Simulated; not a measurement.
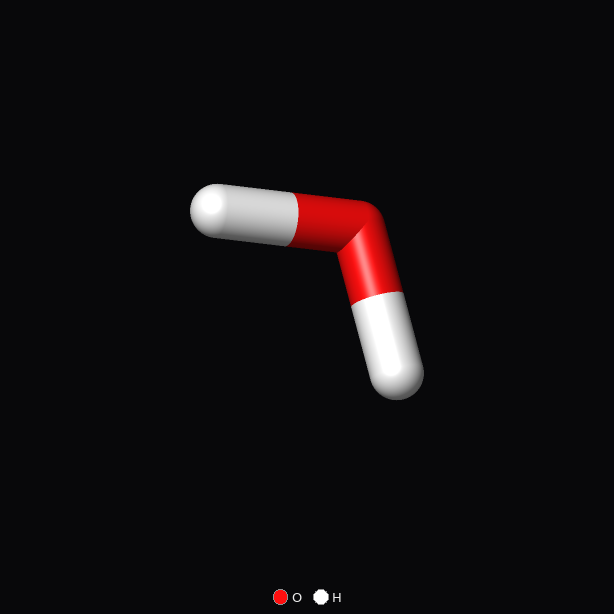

A stick model of a molecule. Every bond is drawn as one stick, whatever its order.

The computed structure is the end point of a PBE0-D4/def2-TZVP optimisation.

What does the picture show?

Formula H₂O. This geometry has C2v symmetry. Coordination: 1 O bent.

The parts below concern this one geometry. Atoms keep their numbers from picture to picture.

**Geometry**

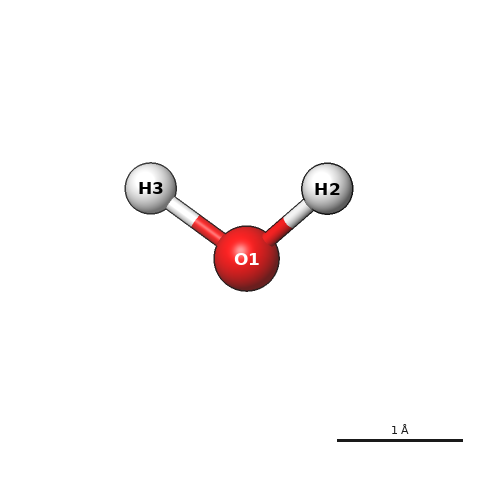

Estimate the angles H2–O1–H3.

```csv
angle,degrees
H2–O1–H3,105.1
```

**Dipole moment**

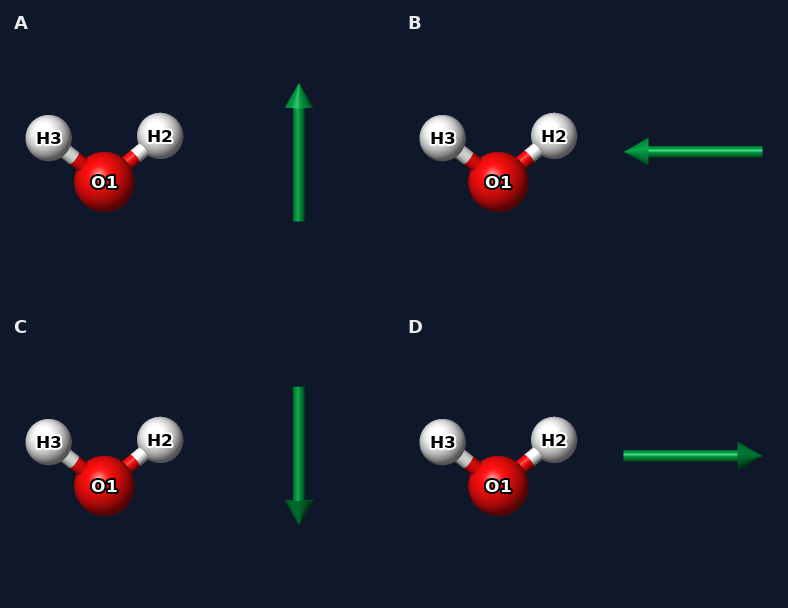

The same molecule four times, each with an arrow. Level of theory: RKS PBE0-D4/def2-TZVP.

Question: Which arrow points along the dipole moment, from the negative to the positive end?

Answer: A. The dipole moment is 2.07 D; it points from the side of O1 to the side of H2, H3 (the outermost atoms at the two ends).

**Vibrations**

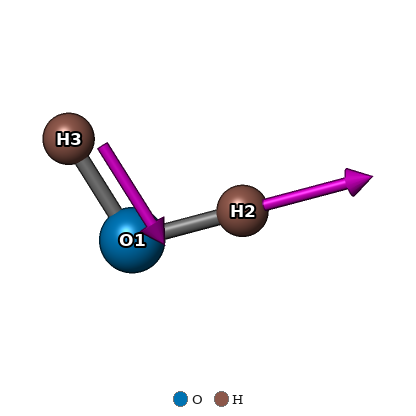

The arrows show one normal mode. Harmonic vibrations computed with RKS PBE0-D4/def2-TZVP at a stationary point of the same level.

Question: What kind of motion is it?

Answer: Mostly out-of-phase stretching of 2 O–H bonds.

Question: Estimate its harmonic wavenumber.

Answer: 3959 cm⁻¹; it is mode 3 of 3 counted from the lowest.

**Charges**

The questions are on Mulliken charges. Method: RKS PBE0-D4/def2-TZVP.

List the Mulliken charges.

```tsv
atom	value (e)
O1	−0.65
H2	0.32
H3	0.32
```

Mulliken values depend strongly on the basis set and can even reverse the polarity of a bond.

Wall-clock times with 3 atoms in the input: PBE0-D4/def2-TZVP vibrational analysis, 0.4 s; PBE0-D4/def2-TZVP relaxation, 0.45 s. They ran on 8 threads of Arm Neoverse V2. Launch command: `dft run in.yaml --threads 8 --pin off --events-out ev --progress --plain --max-ram 19148MiB`. Each time covers all that its run computed. The hosts were shared, and the program was a development build.
